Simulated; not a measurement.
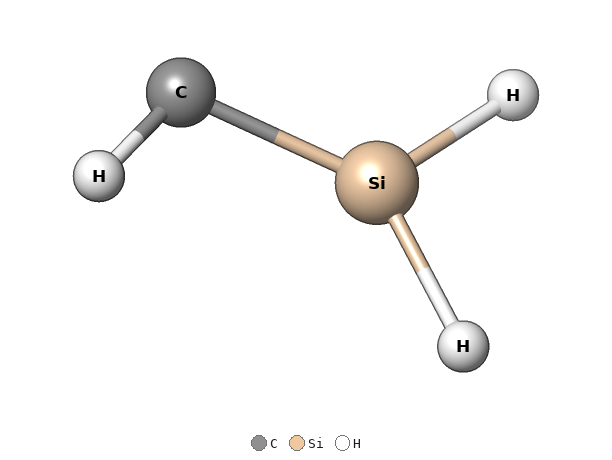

Figure made from data computed with an electronic-structure code.

Charge −1, singlet.

Q: What is the molecular formula?

A: CH3Si(-), 5 atoms: 1 carbon, 3 hydrogen and 1 silicon.

Q: Count the bonded pairs by element.

A: 2 Si–H, 1 C–Si, 1 C–H. Sticks follow a distance rule.

Q: How many atoms are distinct by symmetry?

A: 5: 1 C, 1 Si, 1 H, 1 H, 1 H.

Q: Which point group does it belong to?

A: Cs.

The run behind this (5 atoms in its input) took 6.5 s (wall time) on 2 threads of Arm Neoverse V1. The host was shared with other jobs. The program was a development build.
